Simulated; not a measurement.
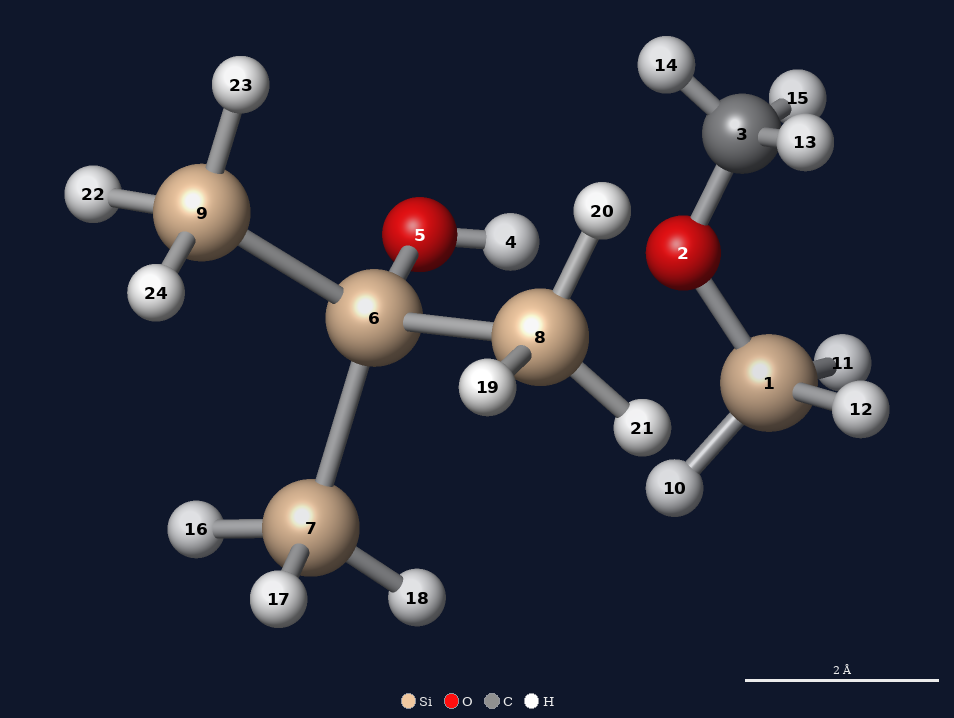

The atoms are numbered. The geometry was computed by an optimisation with PBE0-D4/def2-TZVP. No frequency run is at hand to confirm it as a minimum.

Which atoms are bonded, and how long are the bonds? Leave out bonds to hydrogen.

```json
{"bond": "Si1–O2", "length (Å)": "1.658"}
{"bond": "O2–C3", "length (Å)": "1.418"}
{"bond": "O5–Si6", "length (Å)": "1.654"}
{"bond": "Si6–Si7", "length (Å)": "2.349"}
{"bond": "Si6–Si8", "length (Å)": "2.351"}
{"bond": "Si6–Si9", "length (Å)": "2.341"}
```

Time and hardware: the PBE0-D4/def2-TZVP run behind this needed 1.8 min of wall time on one NVIDIA H100 GPU, with 4 threads of AMD EPYC 7R13. Shared host and GPU; development build.
